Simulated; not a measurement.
# C$_{2}$H$_{9}$FInN (SMILES [CH3][In-]([CH3])([NH3+])[F]): what the fields show

The calculation's input:

```
crystal:
  periodic: [false, false, false]
  atoms:
    - {symbol: C, position_ang: [-1.985674, 1.047682, 0.111237]}
    - {symbol: In, position_ang: [0.090393, 0.508736, 0.076402]}
    - {symbol: C, position_ang: [1.676998, 0.192632, 1.485155]}
    - {symbol: N, position_ang: [0.087339, -1.510948, -1.171795]}
    - {symbol: F, position_ang: [0.887439, 1.079084, -1.694222]}
    - {symbol: H, position_ang: [-2.127742, 2.009482, 0.606040]}
    - {symbol: H, position_ang: [-2.349901, 1.129786, -0.913793]}
    - {symbol: H, position_ang: [-2.578276, 0.301078, 0.643321]}
    - {symbol: H, position_ang: [1.833098, 1.081037, 2.098680]}
    - {symbol: H, position_ang: [2.599213, -0.018177, 0.941884]}
    - {symbol: H, position_ang: [1.453343, -0.644108, 2.149656]}
    - {symbol: H, position_ang: [-0.801393, -1.910128, -1.446990]}
    - {symbol: H, position_ang: [0.703220, -2.260748, -0.882971]}
    - {symbol: H, position_ang: [0.499047, -1.034708, -1.973903]}
basis:
  gaussian: {orbitals: def2-TZVPP}
hamiltonian: {xc: pbe0, dispersion: d4}
output: {orbitals: {seedname: orbitals}}
```

Command:

```sh
dft run in.yaml --threads 4 --pin off --events-out ev --progress --plain --max-ram 11315MiB
```

Geometry: PBE0-D4/def2-TZVP; core potentials replace the inner electrons of In.

Level of theory: RKS PBE0-D4/def2-TZVPP.

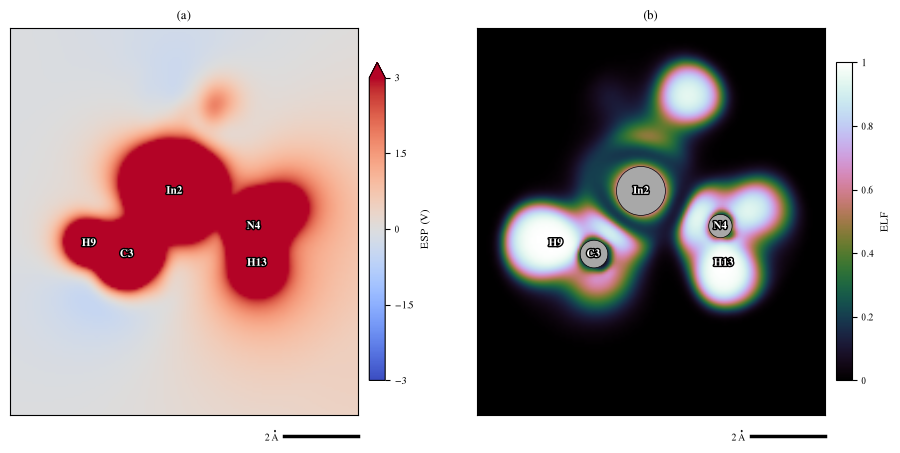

Figure 1. (a) electrostatic potential; (b) electron localisation function on the plane of atoms In2, C3 and H9. Grey discs cover the atomic cores in the ELF map.

Question: What does the map show?

Answer: The plane passes through In, C, N and H nuclei.
C–In (2.15 Å): the ELF peaks at about 0.90 in the valence shell of C, 0.7 Å from its nucleus, and drops to about 0.20 between the two atoms.
In–N (2.37 Å): the ELF peaks at about 0.95 in the valence shell of N, 0.7 Å from its nucleus, and drops to about 0.10 between the two atoms.
N–H (1.01 Å): the ELF climbs to about 1 towards the hydrogen, as it does in any bond to H; an ordinary covalent bond to hydrogen.
C–H (1.09 Å): the ELF climbs to about 1 towards the hydrogen; an ordinary covalent bond to hydrogen.
In this plane, outside the dense part of the molecule, the potential is most negative (−0.5 V) near C3.

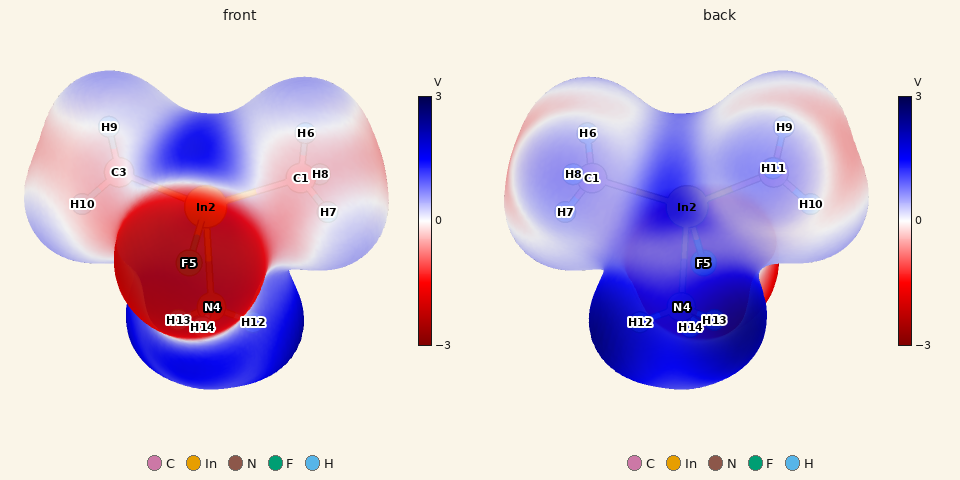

Figure 2. The electrostatic potential painted on the density surface at 0.002 e/bohr³, seen from the front and from behind; the colour scale runs from red (negative) to blue (positive).

Question: Where is the surface potential most negative and most positive?

Answer: The most negative region (about −2.4 V) lies over F5, the most positive (about +2.5 V) over H12 and H13.

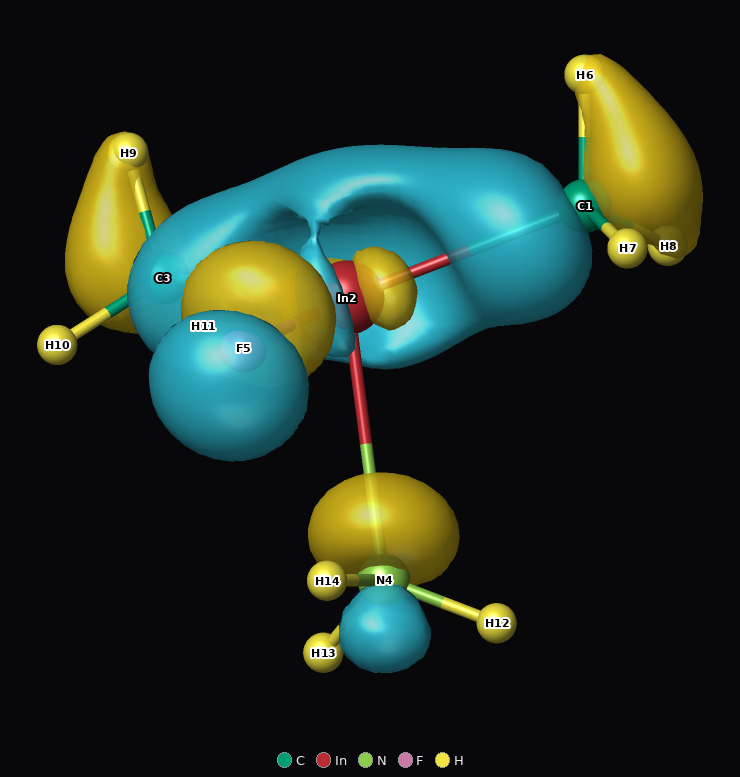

Figure 3. The HOMO−1 at ±0.15 Å⁻³ᐟ² (yellow and cyan are the two phases), seen at a tilt.

Question: Where does this orbital lie, and at what energy?

Answer: It lies mainly on F5 (about 25 %), In2 (about 25 %), C1 (about 15 %), C3 (about 15 %) and N4 (about 10 %). Its energy is −8.18 eV.

Cost: the PBE0-D4/def2-TZVPP single point behind this (14 atoms in its input) took 4.3 s of wall time on 4 threads of Arm Neoverse V2. The host was shared, so the time is rough. The program was a development build.
